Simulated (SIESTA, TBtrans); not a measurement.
# Green-function transport: 1,4-benzenediamine between adatoms on two Cu(111) faces, 3 x 3 cell, part 2 of 3

Which level of theory is enough for the transmission of 1,4-benzenediamine between adatoms on two Cu(111) faces, 3 x 3 cell? The current runs along the third cell vector; the first and last atoms are layers of the leads.

SIESTA 5.4.2 and TBtrans 5.4.2; PBE, numerical atomic orbitals (DZP), PseudoDojo norm-conserving files converted to PSML; other levels are named step by step (the session's first sound run).

So far. Step 2 (One principal layer of the lead): SIESTA lists orbital radii in bohr. The longest on the lead's atoms, 6.29 bohr, is 3.33 Å, so two such orbitals overlap up to 6.66 Å; the nearest atoms of layers two apart are 8.54 Å apart. The projectors of the pseudopotentials let the Hamiltonian reach a little farther than the overlap.

In doubt: a PseudoDojo file used here is known to give poor structures and forces, which bears on pressures, cells, forces and phonons.

**3. Self-consistent junction, 0 V, case PBE, DZP**

This step: PBE, numerical atomic orbitals (DZP), PseudoDojo norm-conserving files converted to PSML; periodic run of the junction (SIESTA 5.4.2).

The junction runs as a periodic cell, and its Hamiltonian is saved for the transmission.

DEV.fdf reads:

```
SystemLabel DEV
NumberOfAtoms 90
NumberOfSpecies 4
%block ChemicalSpeciesLabel
  1 29 Cu
  2 1 H
  3 7 N
  4 6 C
%endblock ChemicalSpeciesLabel
LatticeConstant 1.0 Ang
%block LatticeVectors
  7.721606 0.000000 0.000000
  3.860803 6.687107 0.000000
  0.000000 0.000000 27.217942
%endblock LatticeVectors
AtomicCoordinatesFormat Ang
%block AtomicCoordinatesAndAtomicSpecies
  0.000000 0.000000 1.050777 1
  1.286934 2.229036 1.050777 1
  2.573869 4.458071 1.050777 1
  2.573869 0.000000 1.050777 1
  3.860803 2.229036 1.050777 1
  5.147737 4.458071 1.050777 1
  5.147737 0.000000 1.050777 1
  6.434672 2.229036 1.050777 1
  7.721606 4.458071 1.050777 1
  1.286934 0.743012 3.152332 1
  2.573869 2.972048 3.152332 1
  3.860803 5.201083 3.152332 1
  3.860803 0.743012 3.152332 1
  5.147737 2.972048 3.152332 1
  6.434672 5.201083 3.152332 1
  6.434672 0.743012 3.152332 1
  7.721606 2.972048 3.152332 1
  9.008540 5.201083 3.152332 1
  2.573869 1.486024 5.253887 1
  3.860803 3.715059 5.253887 1
  5.147737 5.944095 5.253887 1
  5.147737 1.486024 5.253887 1
  6.434672 3.715059 5.253887 1
  7.721606 5.944095 5.253887 1
  7.721606 1.486024 5.253887 1
  9.008540 3.715059 5.253887 1
  10.295475 5.944095 5.253887 1
  3.860803 2.229036 7.145287 1
  3.854158 0.554518 8.588202 2
  5.314317 1.397561 8.588203 2
  4.338640 1.401418 8.867954 3
  4.139411 1.746483 10.209241 4
  5.936891 2.930764 10.358959 2
  2.215076 0.781914 10.358961 2
  5.026984 2.606877 10.856089 4
  2.950510 1.407992 10.856090 4
  4.771094 3.050080 12.158741 4
  2.694620 1.851195 12.158742 4
  5.506525 3.676159 12.655870 2
  1.784713 1.527309 12.655872 2
  3.582193 2.711589 12.805591 4
  3.382965 3.056653 14.146879 3
  3.867446 3.903553 14.426630 2
  2.407288 3.060510 14.426630 2
  3.860803 2.229036 15.869545 1
  1.286934 0.743012 17.760945 1
  2.573869 2.972048 17.760945 1
  3.860803 5.201083 17.760945 1
  3.860803 0.743012 17.760945 1
  5.147737 2.972048 17.760945 1
  6.434672 5.201083 17.760945 1
  6.434672 0.743012 17.760945 1
  7.721606 2.972048 17.760945 1
  9.008540 5.201083 17.760945 1
  2.573869 1.486024 19.862500 1
  3.860803 3.715059 19.862500 1
  5.147737 5.944095 19.862500 1
  5.147737 1.486024 19.862500 1
  6.434672 3.715059 19.862500 1
  7.721606 5.944095 19.862500 1
  7.721606 1.486024 19.862500 1
  9.008540 3.715059 19.862500 1
  10.295475 5.944095 19.862500 1
  0.000000 0.000000 21.964055 1
  1.286934 2.229036 21.964055 1
  2.573869 4.458071 21.964055 1
  2.573869 0.000000 21.964055 1
  3.860803 2.229036 21.964055 1
  5.147737 4.458071 21.964055 1
  5.147737 0.000000 21.964055 1
  6.434672 2.229036 21.964055 1
  7.721606 4.458071 21.964055 1
  1.286934 0.743012 24.065610 1
  2.573869 2.972048 24.065610 1
  3.860803 5.201083 24.065610 1
  3.860803 0.743012 24.065610 1
  5.147737 2.972048 24.065610 1
  6.434672 5.201083 24.065610 1
  6.434672 0.743012 24.065610 1
  7.721606 2.972048 24.065610 1
  9.008540 5.201083 24.065610 1
  2.573869 1.486024 26.167165 1
  3.860803 3.715059 26.167165 1
  5.147737 5.944095 26.167165 1
  5.147737 1.486024 26.167165 1
  6.434672 3.715059 26.167165 1
  7.721606 5.944095 26.167165 1
  7.721606 1.486024 26.167165 1
  9.008540 3.715059 26.167165 1
  10.295475 5.944095 26.167165 1
%endblock AtomicCoordinatesAndAtomicSpecies
XC.Functional GGA
XC.Authors PBE
PAO.BasisSize DZP
PAO.EnergyShift 0.01 Ry
PAO.SplitNorm 0.15
Mesh.Cutoff 300 Ry
ElectronicTemperature 300 K
Spin non-polarized
MaxSCFIterations 200
SCF.MustConverge true
SCF.DM.Tolerance 0.0001
SCF.H.Tolerance 0.001 eV
SCF.Mixer.Method Pulay
SCF.Mixer.Weight 0.05
SCF.Mixer.History 10
WriteMullikenPop 1
%block kgrid.MonkhorstPack
  4 0 0 0.0
  0 4 0 0.0
  0 0 2 0.0
%endblock kgrid.MonkhorstPack
%block TS.Elecs
  Left
  Right
%endblock TS.Elecs
%block TS.Elec.Left
  HS ELEC.TSHS
  chemical-potential Left
  semi-inf-direction -A3
  electrode-position 1
  bulk false
  Eta 0.0001 eV
  Out-of-core true
  tbt.Out-of-core false
%endblock TS.Elec.Left
%block TS.Elec.Right
  HS ELEC.TSHS
  chemical-potential Right
  semi-inf-direction +A3
  electrode-position end -1
  bulk false
  Eta 0.0001 eV
  Out-of-core true
  tbt.Out-of-core false
%endblock TS.Elec.Right
%block TS.ChemPots
  Left
  Right
%endblock TS.ChemPots
%block TS.ChemPot.Left
  mu V/2
  contour.eq
    begin
      C-Left
      T-Left
    end
%endblock TS.ChemPot.Left
%block TS.Contour.C-Left
  part circle
  from -130.0 eV + V/2 to -10 kT + V/2
  points 40
  method g-legendre
%endblock TS.Contour.C-Left
%block TS.Contour.T-Left
  part tail
  from prev to inf
  points 10
  method g-fermi
%endblock TS.Contour.T-Left
%block TS.ChemPot.Right
  mu -V/2
  contour.eq
    begin
      C-Right
      T-Right
    end
%endblock TS.ChemPot.Right
%block TS.Contour.C-Right
  part circle
  from -130.0 eV - V/2 to -10 kT - V/2
  points 40
  method g-legendre
%endblock TS.Contour.C-Right
%block TS.Contour.T-Right
  part tail
  from prev to inf
  points 10
  method g-fermi
%endblock TS.Contour.T-Right
TS.Elecs.Neglect.Principal true
TS.Contours.Eq.Pole 2.5 eV
%block TS.Contours.nEq
  neq
%endblock TS.Contours.nEq
%block TS.Contour.nEq.neq
  part line
  from -|V|/2 - 5 kT to |V|/2 + 5 kT
  delta 0.02 eV
  method mid-rule
%endblock TS.Contour.nEq.neq
SaveElectrostaticPotential true
DM.UseSaveDM true
SolutionMethod diagon
TS.HS.Save true
```

Launch:

```
OMP_NUM_THREADS=1 mpirun -n 4 siesta DEV.fdf > dzp.scf0.out
```

What it wrote:

```text
[set-up: chosen lines alone; mixer, timer, moment and ruler lines and repeats of a warning are left out throughout]
                           *  WELCOME TO SIESTA  *
reinit: Reading from file DEV.fdf
reinit: System Label: DEV
Semicore shell(s) with  8 electrons included in the valence for Cu
# WARNING: This information might be incomplete!
siesta: System type = bulk
initatomlists: Number of atoms, orbitals, and projectors:     90  1550  1436
redata: Spin configuration                          = none
redata: Mesh Cutoff                                 =   300.0000 Ry
redata: Max. number of SCF Iter                     =      200
Total number of electrons:  1448.000000
siesta: k-grid: Number of k-points = 23
Attempting to read DM from file... Failed...
InitMesh: MESH = 72 x 72 x 288 = 1492992
InitMesh: Mesh cutoff (required, used) =   300.000   309.440 Ry
[...]
iscf     Eharris(eV)        E_KS(eV)     FreeEng(eV)     dDmax    Ef(eV) dHmax(eV)
   scf:    1  -363525.997363  -376836.232423  -376836.691290  5.612643  3.300113253.792216
   scf:    2  -264698.515795  -349233.325312  -349233.428891  6.080317  1.415889542.231265
   scf:    3  -367177.166222  -381283.394689  -381283.613507  2.832385  0.537831150.593292
   scf:    4  -382343.739161  -382814.743501  -382814.831184  0.276204 -0.277409 32.295615
   scf:    5  -383209.678924  -383038.830234  -383038.937622  0.205386 -0.707978 17.178362
   scf:    6  -383297.642540  -383286.303456  -383286.387900  0.659868 -1.891032 27.405399
   scf:    7  -383392.496129  -383349.259743  -383349.323748  0.157856 -2.088144 13.573879
   scf:    8  -383376.898501  -383365.513301  -383365.572836  0.057345 -2.128695  6.176647
   scf:    9  -383355.983830  -383370.500771  -383370.574786  0.072289 -2.052917  8.042450
   scf:   10  -383372.112040  -383371.514176  -383371.597697  0.034258 -1.966080  7.183560
   scf:   11  -383373.684400  -383375.451778  -383375.530987  0.033362 -1.887289  1.407240
   scf:   12  -383372.196500  -383374.278710  -383374.359043  0.041601 -1.787404  4.006096
   scf:   13  -383376.005955  -383375.684341  -383375.764693  0.013841 -1.804244  0.825979
   scf:   14  -383375.687322  -383375.764884  -383375.846934  0.011568 -1.785786  0.570957
   scf:   15  -383375.679243  -383375.754523  -383375.838108  0.005791 -1.771877  0.733868
   scf:   16  -383375.814316  -383375.806553  -383375.890115  0.004565 -1.766480  0.132301
   scf:   17  -383375.771813  -383375.797088  -383375.880711  0.006709 -1.760088  0.455404
   scf:   18  -383375.815122  -383375.813542  -383375.897102  0.003230 -1.763428  0.079870
   scf:   19  -383375.809425  -383375.812902  -383375.896565  0.001944 -1.764463  0.133790
   scf:   20  -383375.812960  -383375.814637  -383375.898550  0.004462 -1.771785  0.078312
   scf:   21  -383375.815121  -383375.815120  -383375.899102  0.000913 -1.772200  0.009802
   scf:   22  -383375.815173  -383375.815148  -383375.899141  0.000306 -1.773236  0.008793
   scf:   23  -383375.815215  -383375.815187  -383375.899215  0.000923 -1.775624  0.005713
   scf:   24  -383375.815185  -383375.815192  -383375.899263  0.000985 -1.777832  0.004318
   scf:   25  -383375.815192  -383375.815192  -383375.899266  0.000136 -1.778179  0.004082
   scf:   26  -383375.815193  -383375.815194  -383375.899269  0.000219 -1.778719  0.001852
   scf:   27  -383375.815191  -383375.815193  -383375.899269  0.000061 -1.778823  0.001178
   scf:   28  -383375.815212  -383375.815202  -383375.899271  0.000088 -1.778812  0.000628
SCF Convergence by DM+H criterion
max |DM_out - DM_in|         :     0.0000880656
max |H_out - H_in|      (eV) :     0.0006279326
SCF cycle converged after 28 iterations
[...]
siesta: E_KS(eV) =          -383375.8152
[...]
Max    1.045515    constrained
[...]
[... cut ...]
[...]
siesta: Final energy (eV):
siesta:  Band Struct. =  -53133.178878
siesta:       Kinetic =  176274.604845
siesta:       Hartree = 1039105.219874
siesta:         Edftu =       0.000000
siesta:       Eso     =       0.000000
siesta:    Ext. field =       0.000000
siesta:         Exch. =  -45118.964488
siesta:         Corr. =   -2405.460005
siesta:     Bulk bias =       0.000000
siesta:   Exch.-corr. =  -47524.424493
siesta:  Ion-electron =-2258424.750389
siesta:       Ion-ion =  707193.534961
siesta:       Ekinion =       0.000000
siesta: D3 dispersion =       0.000000
siesta:         Total = -383375.815202
siesta:         Fermi =      -1.778812
[...]
WARNING: BASIS_ENTHALPY and BASIS_HARRIS_ENTHALPY files are deprecated. They will be removed in future releases.
[...]
dhscf: Vacuum level (max, mean) =    1.545323    1.047465 eV
[...]
Job completed
Job completed
```

Elapsed: 44 min, on 4 MPI ranks of Arm Neoverse V1, shared host; peak memory 1.7 GiB.

This step gave:

* free energy: -383375.8993 eV
* Fermi energy: -1.779 eV
* orbitals: 1550

This run is periodic; the leads' self-energies come in only at the next step. The largest force on an atom between the electrode layers is 1.2 eV/Å, so this geometry lies well off its minimum at this level.

**4. T(E) at 0 V, case PBE, DZP**

This step: PBE, numerical atomic orbitals (DZP), PseudoDojo norm-conserving files converted to PSML; Hamiltonian of the periodic cell between leads' self-energies (TBtrans 5.4.2).

With the Hamiltonian fixed, the transmission follows on an energy grid along the real axis; no further self-consistency is needed.

TBT.fdf reads:

```
TS.Voltage 0 eV
TBT.HS DEV.TSHS
%block TBT.k
  4 0 0 0.0
  0 4 0 0.0
  0 0 1 0.0
%endblock TBT.k
%block TBT.Contour.line
  from -1.02 eV to 1.02 eV
  delta 0.04 eV
  method mid-rule
%endblock TBT.Contour.line
TBT.T.Bulk true
TBT.DOS.Gf true
TBT.T.Eig 3
TBT.Elecs.Eta 0.0001 eV
%include DEV.fdf
```

Launch:

```
OMP_NUM_THREADS=1 mpirun -n 4 tbtrans TBT.fdf > dzp.tbt0.out
```

What it wrote:

```text
[set-up: chosen lines alone; mixer, timer, moment and ruler lines and repeats of a warning are left out throughout]
                           *  WELCOME TO TBtrans  *
reinit: Reading from file TBT.fdf
reinit: System Label: DEV
tbt: Number of transport k-points = 10
tbt: Electronic temperature (reference)             =  300.0000 K
tbt: No applied bias
tbt:           >> Electrodes <<
tbt: >> Left
tbt:   Chemical shift                               =    0.000000 eV
tbt:   Electronic temperature                       =  300.000000 K
tbt:   Electrode self-energy imaginary Eta          =  0.1000E-03 eV
tbt: >> Right
tbt:   Chemical shift                               =    0.000000 eV
tbt:   Electronic temperature                       =  300.000000 K
tbt:   Electrode self-energy imaginary Eta          =  0.1000E-03 eV
ts:              >> TBtrans contour <<
 Left principal cell is perfect!
 Right principal cell is perfect!
Region (36): [A]-device
  [ 28 -- 63 ]
  [ 1 -- 27 ]
  [ 28 -- 36 ]
  [ 64 -- 90 ]
  [ 45 -- 63 ]
Region (3): [TRI] device region
tbt: [memory] sum of electrode and sparse: 59.044 MB
tbt: Estimated file size of DEV.TBT.nc: 3.042 MB
[...]
Currents (ensure entire Fermi function window):
Left -> Right, V [V] / I [A]:  0.00000     V /  0.00000     A
Left -> Right, V [V] / P [W]:  0.00000     V /  0.00000     W
```

Elapsed: 29 min, on 4 MPI ranks; peak memory 0.68 GiB.

This step gave:

| Item | Value |
| --- | --- |
| transmission at the Fermi level | 0.007267 |
| open channels of the lead | 7.310 |
| conductance | 0.01024 G₀ |

One spin. Table of transmission by energy, zero at the Fermi level:

```tsv
energy (eV)	transmission
-1.000	0.0364
-0.880	0.0366
-0.760	0.0597
-0.640	0.0205
-0.520	0.0171
-0.400	0.0170
-0.280	0.0183
-0.160	0.0240
-0.080	0.0378
-0.040	0.0105
0.000	0.00727
0.040	0.00677
0.160	0.00683
0.280	0.00720
0.400	0.00773
0.520	0.00846
0.640	0.00940
0.760	0.0105
0.880	0.00456
1.000	0.00537
```

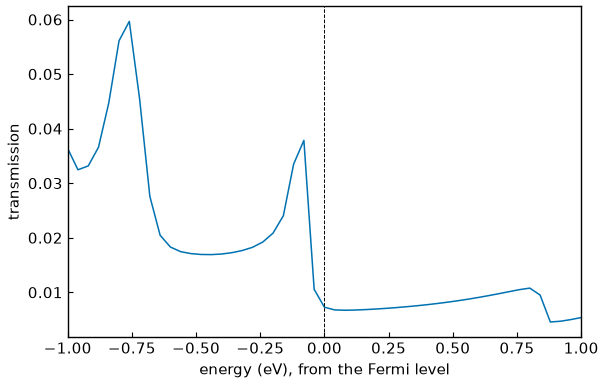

Transmission against energy.

At the mean Fermi level; k in fractions of b1, b2. Transmission by k:

```tsv
k1	k2	weight	t
-0.25	3.12e-18	0.125	0.001504
0	0	0.0625	1.54e-4
0.5	-6.25e-18	0.0625	0.01141
-0.25	0.25	0.125	0.0123
0	0.25	0.125	0.002628
0.25	0.25	0.125	0.001869
0.5	0.25	0.125	0.0125
-0.25	0.5	0.125	0.01093
0	0.5	0.0625	0.01064
0.5	0.5	0.0625	0.01062
```

One spin. Open channels of the lead against energy, zero at the Fermi level:

```tsv
energy (eV)	open channels of the lead
-1.000	5.69
-0.800	5.81
-0.600	5.81
-0.400	6.56
-0.200	7.68
0.000	7.31
0.200	7.31
0.400	7.31
0.600	7.31
0.800	7.31
1.000	7.31
```

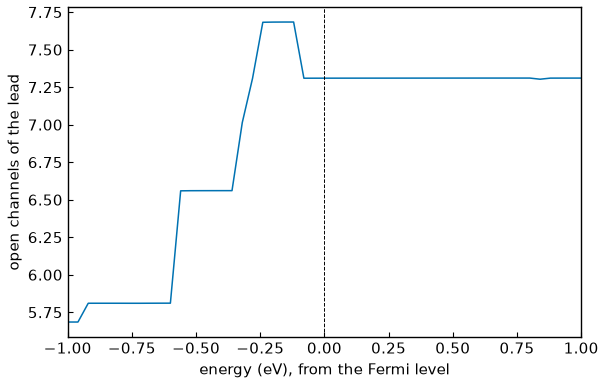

Open channels of the lead against energy.

Table of eigenchannel transmission by energy, zero at the Fermi level:

```tsv
energy (eV)	channel 1	channel 2	channel 3
-1.000	0.0363	2.3e-6	2.6e-7
-0.800	0.0561	2.5e-6	2.4e-7
-0.600	0.0183	3.0e-6	2.4e-7
-0.400	0.0170	4.3e-6	3.4e-7
-0.200	0.0208	6.3e-6	5.0e-7
0.000	0.00726	9.6e-6	8.4e-7
0.200	0.00692	1.3e-5	1.1e-6
0.400	0.00771	2.2e-5	1.4e-6
0.600	0.00901	4.0e-5	2.4e-6
0.800	0.0107	8.9e-5	4.9e-6
1.000	0.00520	1.6e-4	6.9e-6
```

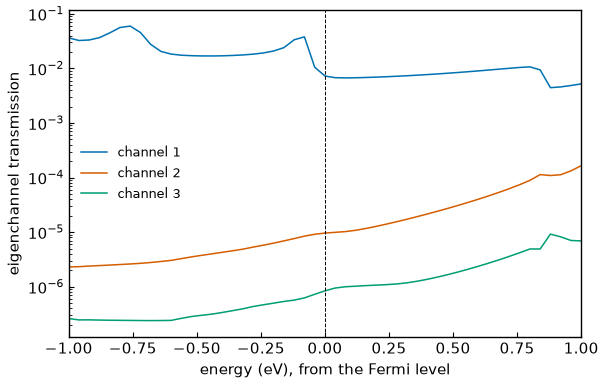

Eigenchannel transmission, plotted against energy.

The conductance is 0.0102 G0. That is a thermal mean; T at the Fermi level itself gives 0.00727 G0. By hand: With G0 = 2e²/h = 77.48 µS, G = 0.0102 × 77.48 µS = 0.794 µS, a resistance of 1.26 MΩ a cell.

(Continued in part 3 of 3.)

[Logs are printed without paths, hosts, clocks, repeated set-up lines and the standing remarks that a program may print on its own settings, such as how far it seeks lower states.]

[Hosts, paths, dates, database ids (printed as entryN), source tags and the programs' standing remarks are cut or masked in the printed files.]

[The hand estimate by Mott's formula is printed only where it lies within 25 % of the full integral.]
